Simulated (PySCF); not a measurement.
# Run report: C7H4O3, NMR shielding calculation

- system: C7H4O3
- method: GIAO PBE0/pcSseg-1 NMR shielding, non-relativistic, gas phase (PySCF 2.14.0)

The geometry comes from this level: GFN2-xTB. Figures and captions count atoms from 1; the log counts them from 0 in places.

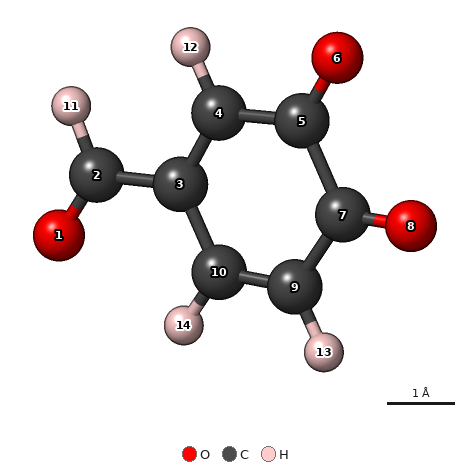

**Figure 1.** The input geometry (ball-and-stick view, seen at a tilt; atoms are numbered from 1 in the order of the input).

Input:
```
{"job": {"kind": "nmr", "xc": "PBE0", "basis": "pcSseg-1"}, "charge": 0, "multiplicity": 1}
O      2.811038    -1.254219     0.830270
C      2.326351    -0.242086     0.404768
C      0.880839    -0.053834     0.139255
C      0.411247     1.117413    -0.341541
C     -1.016790     1.324396    -0.612625
O     -1.456617     2.364606    -1.043581
C     -1.954922     0.134327    -0.318639
O     -3.142950     0.234500    -0.518302
C     -1.326230    -1.084528     0.201294
C     -0.005632    -1.166337     0.412466
H      2.939059     0.648611     0.173698
H      1.066046     1.953440    -0.548515
H     -1.990408    -1.911855     0.404335
H      0.458292    -2.064908     0.794951
```

The first line tells a small driver script what to run in PySCF; the rest is the geometry in Å.

Run as:
```bash
OMP_NUM_THREADS=1 python <driver script> task.json out
```

Log:
```
coarse grid: 13344 points
cycle   1  E = -493.7359991402  dE =  2.152e+00  |g| = 1.280e+00  |ddm| = 3.941e+00
cycle   2  E = -492.1931273975  dE =  1.543e+00  |g| = 3.090e+00  |ddm| = 5.427e+00
cycle   3  E = -494.0616588723  dE = -1.869e+00  |g| = 1.595e-01  |ddm| = 4.305e+00
cycle   4  E = -494.0638730840  dE = -2.214e-03  |g| = 1.310e-01  |ddm| = 2.762e-01
cycle   5  E = -494.0675898684  dE = -3.717e-03  |g| = 4.595e-02  |ddm| = 1.615e-01
cycle   6  E = -494.0680026217  dE = -4.128e-04  |g| = 1.372e-02  |ddm| = 5.348e-02
cycle   7  E = -494.0680349683  dE = -3.235e-05  |g| = 4.998e-03  |ddm| = 1.340e-02
cycle   8  E = -494.0680396995  dE = -4.731e-06  |g| = 1.796e-03  |ddm| = 5.686e-03
final grid: 133568 points
cycle   9  E = -494.1596561550  dE =  1.729e-05  |g| = 1.888e-02  |ddm| = 4.406e-02
cycle  10  E = -494.1593829842  dE =  2.732e-04  |g| = 4.218e-02  |ddm| = 5.621e-02
cycle  11  E = -494.1597227639  dE = -3.398e-04  |g| = 1.698e-03  |ddm| = 4.092e-02
cycle  12  E = -494.1597233725  dE = -6.086e-07  |g| = 5.203e-04  |ddm| = 1.746e-03
cycle  13  E = -494.1597234235  dE = -5.092e-08  |g| = 1.918e-04  |ddm| = 6.460e-04
cycle  14  E = -494.1597234312  dE = -7.706e-09  |g| = 5.687e-05  |ddm| = 2.335e-04
cycle  15  E = -494.1597234317  dE = -5.679e-10  |g| = 2.482e-05  |ddm| = 6.907e-05
```

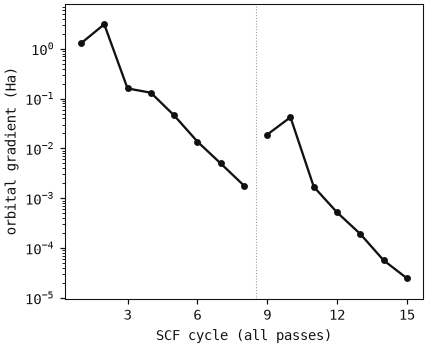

**Figure 2.** Convergence of the self-consistent field: orbital gradient against the SCF cycle. The dotted line marks the change from a coarse to the final integration grid. The first 8 cycles use a coarse grid, the final grid takes over at cycle 9, and the field converges after 15 cycles in all.

```
converged SCF energy = -494.1597234317

GIAO shielding tensors (ppm)
atom      isotropic    diamagn.    paramagn.     s11        s22        s33       span
  0 O     -401.588     398.078    -799.667  -1128.546   -454.468    378.249   1506.795
  1 C      -10.561     242.463    -253.024    -98.366    -21.362     88.044    186.410
  2 C       41.940     263.558    -221.618    -77.717     53.341    150.195    227.912
  3 C       46.468     252.593    -206.124    -59.509     61.637    137.277    196.786
  4 C       -1.610     249.511    -251.121    -99.812     -7.115    102.095    201.907
  5 O     -499.651     396.071    -895.721  -1446.709   -441.532    389.290   1835.998
  6 C        2.865     249.454    -246.589   -100.790     10.678     98.706    199.495
  7 O     -440.261     394.539    -834.800  -1285.842   -419.380    384.439   1670.280
  8 C       49.595     256.035    -206.441    -45.090     54.034    139.840    184.929
  9 C       47.141     250.780    -203.638    -79.686     46.947    174.163    253.849
 10 H       21.692      27.266      -5.573     20.526     21.089     23.463      2.937
 11 H       25.443      32.169      -6.726     22.881     24.250     29.196      6.315
 12 H       25.247      30.105      -4.857     23.474     23.815     28.453      4.979
 13 H       23.875      31.662      -7.787     21.848     22.202     27.576      5.728
```

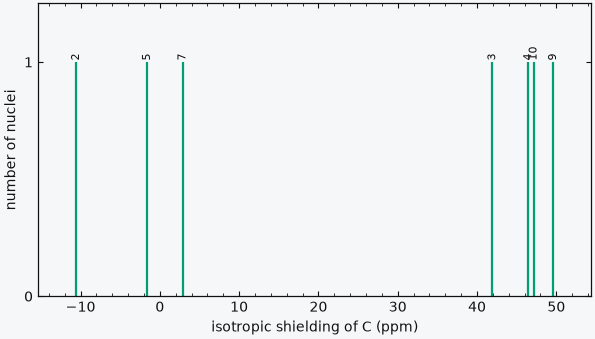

**Figure 3.** Isotropic shieldings of the carbon nuclei in this fixed geometry, labelled by atom number; shielding grows to the right, so chemical shift grows to the left. The least shielded is C2 (−10.6 ppm), the most shielded C9 (49.6 ppm).

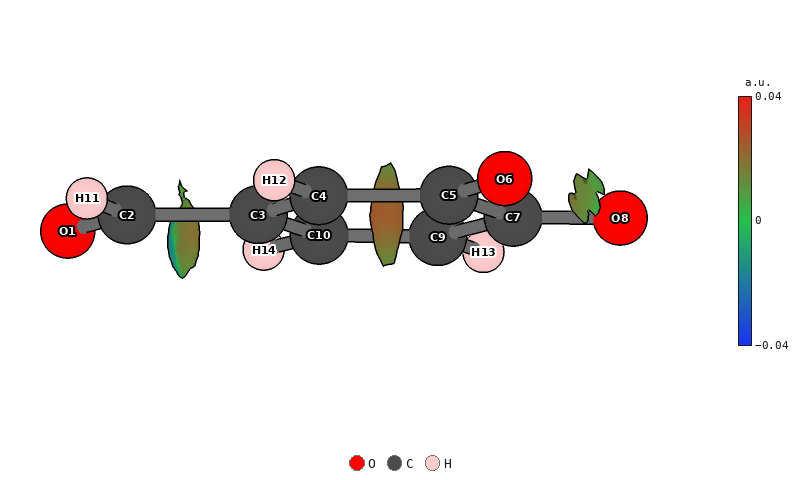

**Figure 4.** Non-covalent interaction (NCI) plot: the surface where the reduced density gradient is 0.6, for densities under 0.05 a.u., coloured by sign(λ₂)ρ; seen from the side.

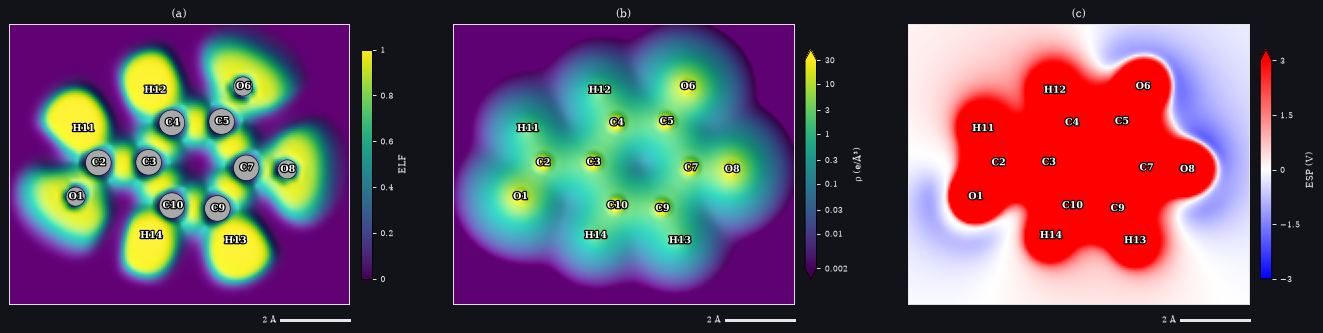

**Figure 5.** (a) electron localisation function; (b) electron density; (c) electrostatic potential on the molecular plane. Grey discs, where drawn, cover atomic cores. Atoms in the plane: O, C and H. C–H (1.08 Å): ρ is about 2.1 e/Å³ halfway; the ELF climbs to about 1 towards the hydrogen, as it does in any bond to H (a covalent bond by its length). C–C (1.45 Å): ρ is about 1.9 e/Å³ halfway; the ELF peaks at about 0.95 between the atoms, as expected for localised, shared-pair bonding.

Results in brief:

| quantity | value |
| --- | --- |
| outcome | converged |
| total energy | −494.159723 hartree |
| HOMO | −7.77 eV |
| LUMO | −4.37 eV |
| dipole moment | 2.69 D |
| isotropic shielding, O | −499.7 to −401.6 ppm |
| isotropic shielding, C | −10.6 to 49.6 ppm |
| isotropic shielding, H | 21.7 to 25.4 ppm |
| hardware | 1 CPU thread, shared host |
| wall time | 41 s |
| peak memory | 0.92 GiB |

Hardware used: one thread of Arm Neoverse V1. The machine was shared with other jobs.
